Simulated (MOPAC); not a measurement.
Single-point calculation, with input and output: C3H12GeNP

System: C3H12GeNP.
Method: PM3, closed shell, COSMO solvent dmso (MOPAC 23.2.5).

The geometry comes from this level: GFN2-xTB.

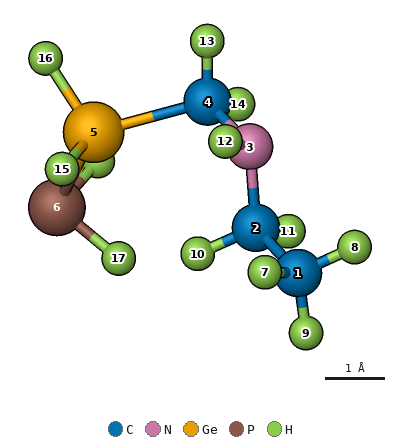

**Figure 1.** The input geometry (ball-and-stick view, seen at a tilt; atoms are numbered from 1 in the order of the input). Sticks mark near contacts.

Input (job.py)
```python
from ase.calculators.mopac import MOPAC
from ase.io import read

mol = read("mol.xyz")
calc = MOPAC(label="job", method="PM3", task="1SCF GRADIENTS DISP EPS=46.8 AUX(PRECISION=9) THREADS=1")
mol.calc = calc
energy = mol.get_potential_energy()
print("E =", round(energy, 6), "eV")
print("forces (eV/A):")
for sym, f in zip(mol.get_chemical_symbols(), mol.get_forces()):
    print(f"{sym:2s} {f[0]:10.5f} {f[1]:10.5f} {f[2]:10.5f}")
homo, lumo = calc.get_homo_lumo_levels()
print(f"HOMO {homo:.3f} eV, LUMO {lumo:.3f} eV, gap {lumo - homo:.3f} eV")
```

File mol.xyz
```
18

C      2.078470    -0.272050     1.726170
C      0.788600    -0.398440     0.931990
N      1.065370    -0.701170    -0.454410
C     -0.106840    -0.769890    -1.268240
Ge    -1.235380     0.941900    -1.403560
P     -3.138090     1.237640    -0.133120
H      2.666690     0.570060     1.367360
H      2.668700    -1.178110     1.617590
H      1.859480    -0.117480     2.779310
H      0.196020     0.535330     1.028970
H      0.181920    -1.218490     1.331190
H      1.714850    -0.015480    -0.829940
H      0.186460    -1.031520    -2.285230
H     -0.744400    -1.573990    -0.890890
H     -0.322520     2.146280    -1.208750
H     -1.659490     1.116550    -2.851250
H     -2.563260     0.738070     1.026130
H     -3.636580    -0.009210    -0.483350
```

Launched with:
```bash
export ASE_MOPAC_COMMAND="mopac PREFIX.mop > /dev/null 2>&1"
python job.py
```

What the program printed
```
E = 0.393637 eV
forces (eV/A):
C    -0.46761   -0.06039   -0.37050
C     0.23870    0.47055    1.46794
N     1.33880    0.33958   -1.16825
C    -1.19667    0.42179   -0.52468
Ge    0.52061    0.18980   -0.45997
P     0.51810   -1.25416    0.19009
H     0.30241    0.26883    0.00190
H     0.34777   -0.26220    0.12068
H    -0.00136    0.04395    0.34536
H    -0.18712    0.08794    0.05441
H    -0.29806   -0.26067    0.20177
H    -0.32753   -0.43101    0.18589
H     0.04311    0.02961   -0.31378
H    -0.25935   -0.07573    0.05272
H    -0.14895   -0.28031    0.16207
H    -0.02949   -0.20743    0.23187
H    -0.26677    0.42483   -0.23064
H    -0.12659    0.55502    0.05312
HOMO -8.852 eV, LUMO -1.468 eV, gap 7.384 eV
```

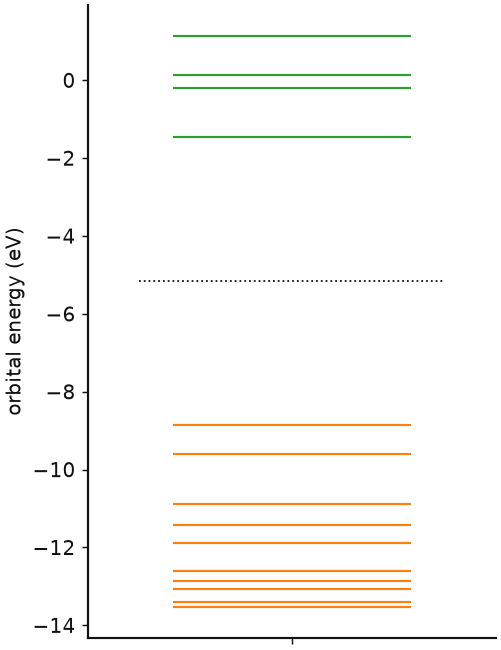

**Figure 2.** Orbital energies near the frontier; the dotted line parts filled from empty levels, and levels within 0.02 eV of each other stand side by side. Highest filled −8.85 eV, lowest empty −1.47 eV, 7.38 eV apart.

Summary

```tsv
quantity	value
outcome	converged
total energy	−33.484752 hartree
dispersion energy	0.000000 hartree
heat of formation	9.08 kcal/mol
basis functions	36
largest force	1.809 eV/Å
HOMO	−8.85 eV
LUMO	−1.47 eV
dipole moment	1.22 D
hardware	1 thread of Arm Neoverse N1, 98 GiB of memory available, shared host
wall time	0.99 s
peak memory	0.079 GiB
```

MOPAC's energies along a path are heats of formation.
